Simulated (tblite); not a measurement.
# Run report: C5H15BN2Si, frequency calculation

C5H15BN2Si, computed with GFN2-xTB harmonic vibrations, gas phase (tblite 0.8.0).

It belongs to a series of runs on one base structure; here: H on C replaced by NHSiH3.

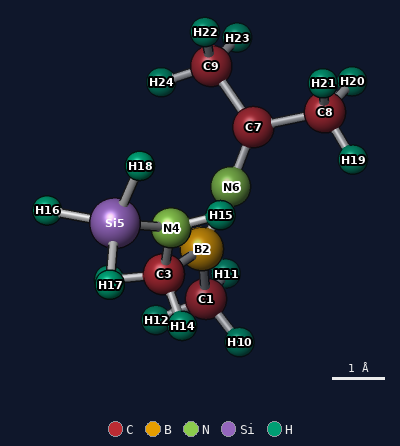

*The input geometry (ball-and-stick view, seen at a tilt; atoms are numbered from 1 in the order of the input).*

### Summary

- outcome: converged
- total energy: −740.0510 eV
- zero-point energy: 120.8170 kcal/mol
- hardware: 1 CPU thread, shared host
- wall time: 2 s
- peak memory: 0.18 GiB

### Input
```
{"job": {"kind": "ir", "xc": "GFN2-xTB", "basis": "xTB"}, "charge": 0, "multiplicity": 1}
C      0.057779     0.067898    -2.932526
B      0.222213     0.029097    -1.347412
C      1.684639    -0.163938    -0.703492
N      1.725629    -0.013022     0.742528
Si     2.912655    -0.711686     1.753802
N     -0.828896     0.184427    -0.528906
C     -1.742017     0.268701     0.313375
C     -2.184419     1.590487     0.876088
C     -2.474510    -0.941330     0.817979
H      0.506609     0.972411    -3.338466
H     -0.982107     0.047976    -3.247536
H      0.565689    -0.771216    -3.401734
H      2.049836    -1.168717    -0.932792
H      2.393564     0.528276    -1.184250
H      1.278118     0.841822     1.034044
H      2.902162    -2.152639     1.484294
H      4.296004    -0.233792     1.566526
H      2.476710    -0.387033     3.112936
H     -1.667537     2.408527     0.381616
H     -3.258632     1.713258     0.749880
H     -1.966707     1.624611     1.942703
H     -2.338259    -1.032000     1.894326
H     -3.540790    -0.843628     0.619867
H     -2.099466    -1.838725     0.334707
```

The first line tells a small driver script what to run in tblite; the rest is the geometry in Å.

Run as:
```bash
OMP_NUM_THREADS=1 python <driver script> task.json out
```

### Output
```
mode    cm-1     km/mol
  1      23.6      1.12
  2      35.8      0.20
  3      47.0      0.68
  4      54.9      0.98
  5      68.7      0.06
  6      75.5      0.93
  7     110.3      0.71
  8     120.3      2.16
  9     133.7      0.07
 10     170.2      1.73
 11     241.9      3.14
 12     262.6      6.88
 13     325.1      2.51
 14     353.3      1.63
 15     416.1     10.29
 16     433.6     73.77
 17     492.5      9.26
 18     497.9     11.56
 19     571.0     38.20
 20     600.4     78.63
 21     650.0      7.94
 22     751.3    183.97
 23     763.2     28.18
 24     812.5    270.39
 25     820.7     35.16
 26     837.8    144.26
 27     873.5    223.19
 28     890.8     63.86
 29     906.9     36.84
 30     926.9      0.42
 31     952.6      0.22
 32    1048.4     71.08
 33    1056.5     50.55
 34    1068.5     69.83
 35    1148.8     71.21
 36    1154.5     34.13
 37    1210.3     69.28
 38    1272.1     17.51
 39    1367.4     56.75
 40    1378.0     20.72
 41    1379.6      9.58
 42    1386.0      9.33
 43    1394.8      5.62
 44    1459.8      1.31
 45    1464.0      0.46
 46    1474.0     12.49
 47    1475.5      7.55
 48    1479.5     10.09
 49    1503.2      0.79
 50    1505.4      0.94
 51    1933.4    163.31
 52    2138.3    437.56
 53    2228.4    275.52
 54    2243.7    323.50
 55    2831.0    104.22
 56    2952.5     44.94
 57    3010.9      2.61
 58    3014.3     29.51
 59    3018.4     44.87
 60    3021.4      4.03
 61    3026.7     42.89
 62    3033.8     49.88
 63    3041.8     37.37
 64    3054.0     21.75
 65    3062.4     17.76
 66    3454.3      6.06
```

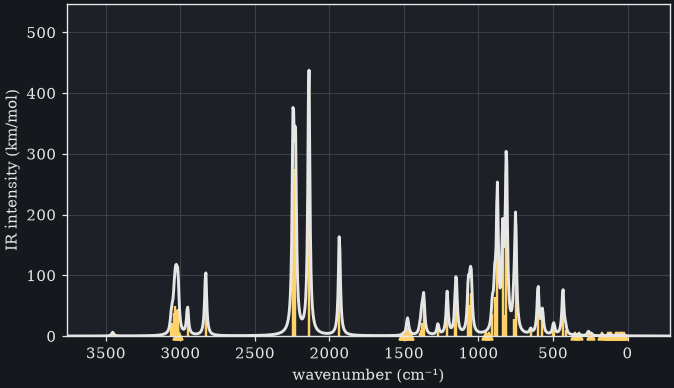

*Harmonic infrared spectrum, unscaled: sticks (degenerate modes added up, dark ones marked on the axis) with a Lorentzian envelope of 16 cm⁻¹ full width, scaled to the tallest stick.*

66 modes from 24 to 3454 cm⁻¹, none imaginary. The strongest line is at 2138 cm⁻¹ (438 km/mol).

Hardware used: one thread of Arm Neoverse N1. The machine was shared with other jobs.
